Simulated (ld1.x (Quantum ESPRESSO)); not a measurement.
# A TM potential for Br, from input to tests, part 2 of 2

Aim: build the potential from the settings below, then test how well it stands in for the atom: other configurations, scattering, ghost states and the plane-wave cutoff that it needs.

ld1.x (Quantum ESPRESSO) 7.5; PBE, fully relativistic. The steps go on from the part before.

### Step 3. Configuration tests

The input, Br.test.in:

```
 &input
   title='Br', zed=35., rel=2, dft='PBE', iswitch=2,
   config='[Ar] 3d10 4s2 4p5', rel_dist='average'
 /
 &test
   file_pseudo='Br.UPF', nconf=8,
   configts(1)='4s2 4p5',
   configts(2)='4s2 4p4',
   configts(3)='4s2 4p3',
   configts(4)='4s2 4p2',
   configts(5)='4s1 4p5',
   configts(6)='4s2 4p5.3',
   configts(7)='4s1 4p6',
   configts(8)='4s2 4p1'
 /
```

Command:

```console
$ ld1.x < Br.test.in > Br.test.out
```

Br.test.out, the pseudopotential blocks:

```text
     ---------------------- Testing the pseudopotential ----------------------

     Br
     dirac relativistic calculation

     atomic number is 35.00   valence charge is  7.00
     dft =PBE   lsd =0 sic =0 latt =0  beta=0.20 tr2=1.0E-14
     mesh =1213 r(mesh) =  98.95369 xmin = -7.00 dx = 0.01250

     n l  j  nl             e AE (Ry)       e PS (Ry)    De AE-PS (Ry)
     1 0 0.5 4S   1( 2.00)       -1.47936       -1.47933       -0.00003
     2 1 0.5 4P   1( 1.67)       -0.60227       -0.57749       -0.02478  !
     2 1 1.5 4P   1( 3.33)       -0.56584       -0.57749        0.01165  !

     eps = 3.6E-15  iter = 19

     Etot =   -5213.186600 Ry,   -2606.593300 Ha,  -70929.017079 eV
     Etotps =   -95.167073 Ry,     -47.583536 Ha,   -1294.813985 eV

     Ekin =       8.999960 Ry,       4.499980 Ha,     122.450695 eV
     Encl =     -51.958464 Ry,     -25.979232 Ha,    -706.930920 eV
     Ehrt =      22.383401 Ry,      11.191701 Ha,     304.541686 eV
     Ecxc =     -74.424087 Ry,     -37.212044 Ha,   -1012.591289 eV
     (Ecc =     -68.156397 Ry,     -34.078198 Ha,    -927.315017 eV)
     Epseu=      -0.167882 Ry,      -0.083941 Ha,      -2.284156 eV

     ---------------------- End of pseudopotential test ----------------------

     ---------------------- Testing the pseudopotential ----------------------

     Br
     dirac relativistic calculation

     atomic number is 35.00   valence charge is  7.00
     dft =PBE   lsd =0 sic =0 latt =0  beta=0.20 tr2=1.0E-14
     mesh =1213 r(mesh) =  98.95369 xmin = -7.00 dx = 0.01250

     n l  j  nl             e AE (Ry)       e PS (Ry)    De AE-PS (Ry)
     1 0 0.5 4S   1( 2.00)       -2.23339       -2.23293       -0.00045
     2 1 0.5 4P   1( 1.33)       -1.31218       -1.28355       -0.02864  !
     2 1 1.5 4P   1( 2.67)       -1.27031       -1.28355        0.01323  !

     eps = 5.9E-15  iter = 19

     Etot =   -5212.263487 Ry,   -2606.131744 Ha,  -70916.457483 eV
     Etotps =   -94.244566 Ry,     -47.122283 Ha,   -1282.262648 eV
     dEtot_ae =       0.923113 Ry
     dEtot_ps =       0.922506 Ry,   Delta E=       0.000607 Ry

     Ekin =       8.492630 Ry,       4.246315 Ha,     115.548121 eV
     Encl =     -46.285356 Ry,     -23.142678 Ha,    -629.744351 eV
     Ehrt =      17.512641 Ry,       8.756321 Ha,     238.271625 eV
     Ecxc =     -73.784043 Ry,     -36.892022 Ha,   -1003.883052 eV
     (Ecc =     -68.156397 Ry,     -34.078198 Ha,    -927.315017 eV)
     Epseu=      -0.180439 Ry,      -0.090219 Ha,      -2.454991 eV

     ---------------------- End of pseudopotential test ----------------------

     ---------------------- Testing the pseudopotential ----------------------

     Br
     dirac relativistic calculation

     atomic number is 35.00   valence charge is  7.00
     dft =PBE   lsd =0 sic =0 latt =0  beta=0.20 tr2=1.0E-14
     mesh =1213 r(mesh) =  98.95369 xmin = -7.00 dx = 0.01250

     n l  j  nl             e AE (Ry)       e PS (Ry)    De AE-PS (Ry)
     1 0 0.5 4S   1( 2.00)       -3.07434       -3.07389       -0.00045
     2 1 0.5 4P   1( 1.00)       -2.10644       -2.07405       -0.03238  !
     2 1 1.5 4P   1( 2.00)       -2.05879       -2.07405        0.01526  !

     eps = 1.6E-15  iter = 12

     Etot =   -5210.590162 Ry,   -2605.295081 Ha,  -70893.690738 eV
     Etotps =   -92.571978 Ry,     -46.285989 Ha,   -1259.505924 eV
     dEtot_ae =       2.596438 Ry
     dEtot_ps =       2.595095 Ry,   Delta E=       0.001344 Ry

     Ekin =       7.681833 Ry,       3.840917 Ha,     104.516665 eV
     Encl =     -39.864365 Ry,     -19.932183 Ha,    -542.382319 eV
     Ehrt =      12.855907 Ry,       6.427954 Ha,     174.913528 eV
     Ecxc =     -73.047156 Ry,     -36.523578 Ha,    -993.857189 eV
     (Ecc =     -68.156397 Ry,     -34.078198 Ha,    -927.315017 eV)
     Epseu=      -0.198197 Ry,      -0.099099 Ha,      -2.696608 eV

     ---------------------- End of pseudopotential test ----------------------

     ---------------------- Testing the pseudopotential ----------------------

     Br
     dirac relativistic calculation

     atomic number is 35.00   valence charge is  7.00
     dft =PBE   lsd =0 sic =0 latt =0  beta=0.20 tr2=1.0E-14
     mesh =1213 r(mesh) =  98.95369 xmin = -7.00 dx = 0.01250

     n l  j  nl             e AE (Ry)       e PS (Ry)    De AE-PS (Ry)
     1 0 0.5 4S   1( 2.00)       -3.98312       -3.98399        0.00087
     2 1 0.5 4P   1( 0.67)       -2.96757       -2.93247       -0.03511  !
     2 1 1.5 4P   1( 1.33)       -2.91381       -2.93247        0.01865  !

     eps = 1.6E-15  iter =  9

     Etot =   -5208.091952 Ry,   -2604.045976 Ha,  -70859.700856 eV
     Etotps =   -90.073868 Ry,     -45.036934 Ha,   -1225.517411 eV
     dEtot_ae =       5.094648 Ry
     dEtot_ps =       5.093204 Ry,   Delta E=       0.001444 Ry

     Ekin =       6.572817 Ry,       3.286409 Ha,      89.427736 eV
     Encl =     -32.857141 Ry,     -16.428571 Ha,    -447.044178 eV
     Ehrt =       8.673831 Ry,       4.336916 Ha,     118.013485 eV
     Ecxc =     -72.241888 Ry,     -36.120944 Ha,    -982.900961 eV
     (Ecc =     -68.156397 Ry,     -34.078198 Ha,    -927.315017 eV)
     Epseu=      -0.221488 Ry,      -0.110744 Ha,      -3.013493 eV

     ---------------------- End of pseudopotential test ----------------------

     ---------------------- Testing the pseudopotential ----------------------

     Br
     dirac relativistic calculation

     atomic number is 35.00   valence charge is  7.00
     dft =PBE   lsd =0 sic =0 latt =0  beta=0.20 tr2=1.0E-14
     mesh =1213 r(mesh) =  98.95369 xmin = -7.00 dx = 0.01250

     n l  j  nl             e AE (Ry)       e PS (Ry)    De AE-PS (Ry)
     1 0 0.5 4S   1( 1.00)       -2.29344       -2.29497        0.00152
     2 1 0.5 4P   1( 1.67)       -1.36140       -1.33185       -0.02955  !
     2 1 1.5 4P   1( 3.33)       -1.31827       -1.33185        0.01358  !

     eps = 4.0E-15  iter = 18

     Etot =   -5211.308467 Ry,   -2605.654233 Ha,  -70903.463767 eV
     Etotps =   -93.288275 Ry,     -46.644138 Ha,   -1269.251648 eV
     dEtot_ae =       1.878134 Ry
     dEtot_ps =       1.878797 Ry,   Delta E=      -0.000663 Ry

     Ekin =       8.911986 Ry,       4.455993 Ha,     121.253746 eV
     Encl =     -45.714181 Ry,     -22.857090 Ha,    -621.973117 eV
     Ehrt =      17.196136 Ry,       8.598068 Ha,     233.965356 eV
     Ecxc =     -73.587702 Ry,     -36.793851 Ha,   -1001.211690 eV
     (Ecc =     -68.156397 Ry,     -34.078198 Ha,    -927.315017 eV)
     Epseu=      -0.094515 Ry,      -0.047258 Ha,      -1.285943 eV

     ---------------------- End of pseudopotential test ----------------------

     ---------------------- Testing the pseudopotential ----------------------

     Br
     dirac relativistic calculation

     atomic number is 35.00   valence charge is  7.00
     dft =PBE   lsd =0 sic =0 latt =0  beta=0.20 tr2=1.0E-14
     mesh =1213 r(mesh) =  98.95369 xmin = -7.00 dx = 0.01250

     n l  j  nl             e AE (Ry)       e PS (Ry)    De AE-PS (Ry)
     1 0 0.5 4S   1( 2.00)       -1.27489       -1.27498        0.00008
     2 1 0.5 4P   1( 1.77)       -0.41001       -0.38631       -0.02370  !
     2 1 1.5 4P   1( 3.53)       -0.37514       -0.38631        0.01118  !

     eps = 4.6E-15  iter = 19

     Etot =   -5213.331040 Ry,   -2606.665520 Ha,  -70930.982277 eV
     Etotps =   -95.311369 Ry,     -47.655685 Ha,   -1296.777242 eV
     dEtot_ae =      -0.144439 Ry
     dEtot_ps =      -0.144297 Ry,   Delta E=      -0.000143 Ry

     Ekin =       9.092080 Ry,       4.546040 Ha,     123.704049 eV
     Encl =     -53.475691 Ry,     -26.737845 Ha,    -727.573836 eV
     Ehrt =      23.828253 Ry,      11.914127 Ha,     324.199904 eV
     Ecxc =     -74.590848 Ry,     -37.295424 Ha,   -1014.860182 eV
     (Ecc =     -68.156397 Ry,     -34.078198 Ha,    -927.315017 eV)
     Epseu=      -0.165164 Ry,      -0.082582 Ha,      -2.247177 eV

     ---------------------- End of pseudopotential test ----------------------

     ---------------------- Testing the pseudopotential ----------------------

     Br
     dirac relativistic calculation

     atomic number is 35.00   valence charge is  7.00
     dft =PBE   lsd =0 sic =0 latt =0  beta=0.20 tr2=1.0E-14
     mesh =1213 r(mesh) =  98.95369 xmin = -7.00 dx = 0.01250

     n l  j  nl             e AE (Ry)       e PS (Ry)    De AE-PS (Ry)
     1 0 0.5 4S   1( 1.00)       -1.53746       -1.53918        0.00171
     2 1 0.5 4P   1( 2.00)       -0.64726       -0.62131       -0.02595  !
     2 1 1.5 4P   1( 4.00)       -0.60934       -0.62131        0.01197  !

     eps = 2.1E-15  iter = 20

     Etot =   -5212.278085 Ry,   -2606.139042 Ha,  -70916.656094 eV
     Etotps =   -94.257152 Ry,     -47.128576 Ha,   -1282.433890 eV
     dEtot_ae =       0.908516 Ry
     dEtot_ps =       0.909920 Ry,   Delta E=      -0.001405 Ry

     Ekin =       9.410614 Ry,       4.705307 Ha,     128.037933 eV
     Encl =     -51.388393 Ry,     -25.694197 Ha,    -699.174711 eV
     Ehrt =      22.047128 Ry,      11.023564 Ha,     299.966463 eV
     Ecxc =     -74.238330 Ry,     -37.119165 Ha,   -1010.063935 eV
     (Ecc =     -68.156397 Ry,     -34.078198 Ha,    -927.315017 eV)
     Epseu=      -0.088172 Ry,      -0.044086 Ha,      -1.199640 eV

     ---------------------- End of pseudopotential test ----------------------

     ---------------------- Testing the pseudopotential ----------------------

     Br
     dirac relativistic calculation

     atomic number is 35.00   valence charge is  7.00
     dft =PBE   lsd =0 sic =0 latt =0  beta=0.20 tr2=1.0E-14
     mesh =1213 r(mesh) =  98.95369 xmin = -7.00 dx = 0.01250

     n l  j  nl             e AE (Ry)       e PS (Ry)    De AE-PS (Ry)
     1 0 0.5 4S   1( 2.00)       -4.94680       -4.95172        0.00492
     2 1 0.5 4P   1( 0.33)       -3.88335       -3.84808       -0.03527  !
     2 1 1.5 4P   1( 0.67)       -3.82312       -3.84808        0.02496  !

     eps = 9.4E-15  iter = 12

     Etot =   -5204.708567 Ry,   -2602.354284 Ha,  -70813.667559 eV
     Etotps =   -86.688000 Ry,     -43.344000 Ha,   -1179.450321 eV
     dEtot_ae =       8.478033 Ry
     dEtot_ps =       8.479073 Ry,   Delta E=      -0.001040 Ry

     Ekin =       5.169376 Ry,       2.584688 Ha,      70.332940 eV
     Encl =     -25.371865 Ry,     -12.685933 Ha,    -345.201812 eV
     Ehrt =       5.154902 Ry,       2.577451 Ha,      70.136019 eV
     Ecxc =     -71.389195 Ry,     -35.694597 Ha,    -971.299476 eV
     (Ecc =     -68.156397 Ry,     -34.078198 Ha,    -927.315017 eV)
     Epseu=      -0.251218 Ry,      -0.125609 Ha,      -3.417992 eV

     ---------------------- End of pseudopotential test ----------------------
```

The tests as a table, with energies relative to 4s2 4p5. The frozen-core shift comes from a second all-electron run, not shown, with the core orbitals held at their reference shape; it is that run's ΔE less the relaxed one.

| valence configuration | charge | ΔE all-electron (eV) | error AE − PS (meV) | frozen-core shift (meV) |
| --- | --- | --- | --- | --- |
| 4s2 4p4 | +1 | 12.560 | +8.3 | +2.3 |
| 4s2 4p3 | +2 | 35.326 | +18 | +18 |
| 4s2 4p2 | +3 | 69.316 | +20 | +71 |
| 4s1 4p5 | +1 | 25.553 | -9.0 | +12 |
| 4s2 4p5.3 | -0.3 | -1.965 | -1.9 | +0.1 |
| 4s1 4p6 | 0 | 12.361 | -19 | +4.2 |
| 4s2 4p1 | +4 | 115.350 | -14 | +201 |

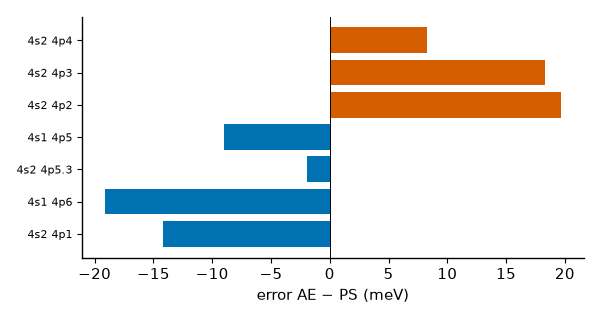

Error of the potential in each test configuration.

### Step 4. Logarithmic derivatives

Taken from the files of the generation run. The phase is arctan(r·u′/u) with u = r·R, unwrapped, with energies in Ry. A pole is an energy at which the radial function vanishes at the test radius. The pseudo phase is shifted by a multiple of π to meet the all-electron one at the reference energy. Levels narrower than the energy grid can be missing from the poles. The last column is the largest difference on the grid between −1 and +1 Ry.

```tsv
channel	radius (bohr)	reference (Ry)	poles AE	poles PS	window around the reference with phases within 0.05 rad (Ry)	largest difference near zero (rad)
s	1.49	-1.48	none	4.69	the whole range	0.004
p1/2	1.49	-0.60	none	none	not even at the reference energy	0.076
p3/2	1.49	-0.57	none	none	below 0.5	0.051
```

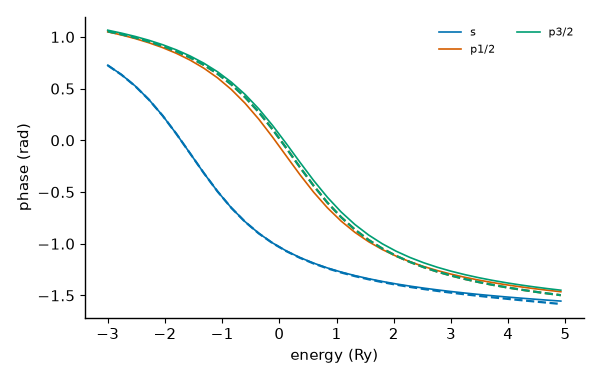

Phases by channel: all-electron solid, pseudo dashed.

### Step 5. Cutoff and ghost test in a Bessel basis

This step uses the generator's waves and projectors in a separate script. Basis: spherical Bessel functions vanishing at 20 bohr, q² up to the cutoff; potential fixed at the reference.

All-electron valence levels (Ry): 4s -1.4794, 4p1/2 -0.6023, 4p3/2 -0.5658. The lowest levels of each channel (Ry) by cutoff; the last column sums, over occupied levels, occupation times the distance from the level at 400 Ry. A positive value at high cutoff is not a bound level.

```
cutoff (Ry)       s #1     s #2  p1/2 #1  p3/2 #1    d #1    f #1  Σ f·Δε (mRy)
          8    -9.3684  -0.7590  -0.5613  -0.5613  0.0705  0.1178        1521.7
         18   -15.9273  -1.1037  -0.5680  -0.5680  0.0704  0.1178         798.6
         35   -20.7673  -1.1912  -0.5710  -0.5710  0.0704  0.1178         608.4
         55   -68.2083  -1.4319  -0.5761  -0.5761  0.0704  0.1178         101.8
         90   -96.1540  -1.4738  -0.5771  -0.5771  0.0704  0.1178          12.9
        110   -97.2886  -1.4751  -0.5774  -0.5774  0.0704  0.1178           8.8
        140   -99.8457  -1.4766  -0.5774  -0.5774  0.0704  0.1178           5.4
        230  -102.4200  -1.4784  -0.5775  -0.5775  0.0704  0.1178           1.6
        300  -103.1342  -1.4789  -0.5775  -0.5775  0.0704  0.1178           0.7
        400  -103.5519  -1.4792  -0.5775  -0.5775  0.0704  0.1178           0.0
```

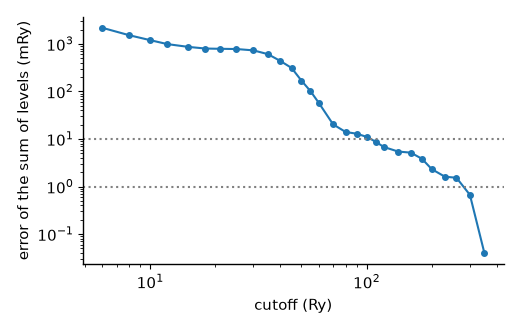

Occupation-weighted error of the valence levels against the cutoff; the dotted lines mark 10 and 1 mRy.

The sum stays within 10 mRy from 110 Ry and within 1 mRy from 300 Ry. The sum leaves out empty levels, which can need more. Ghost test: ghost state, bound below the all-electron valence or empty levels of the same l: s at -1408.9 eV.

### Step 6. What came out

This closing draws on all 2 parts.

| quantity | value |
| --- | --- |
| cutoffs for 10 and 1 mRy, occupied levels | 110 Ry and 300 Ry |
| bound ghosts | s at -1408.89 eV |
| largest miss of a reference level | 337 meV (4p) |
| largest test error (AE − PS) | +20 meV, for 4s2 4p2 |
| largest phase difference near zero energy, channels read | 0.076 rad |

**Reading.** It has a bound ghost (s), a state that the atom doesn't have, and that rules the file out. Already in the reference configuration the 4p level is off by 337 meV: its channel is the local one, which carries no spin-orbit splitting. By total energies transferability is good: the largest error is 20 meV on 69.3 eV, for 4s2 4p2. Atomic tests can pass in spite of a ghost, since they solve only for the levels asked. By its cutoff, 110 Ry for the looser tolerance, it is hard. The tighter tolerance needs 300 Ry, and converged work needs a cutoff nearer that. The slowest occupied level is 4s: taken alone it needs 230 Ry to come within 1 mRy, against 60 Ry for 4p. Of the channels read, p1/2 scatters worst near zero energy, by up to 0.08 rad. These are tests on the free atom; a crystal test is still owed.

The calculation behind this took 3.6 s (wall time) on one thread (processor not recorded).
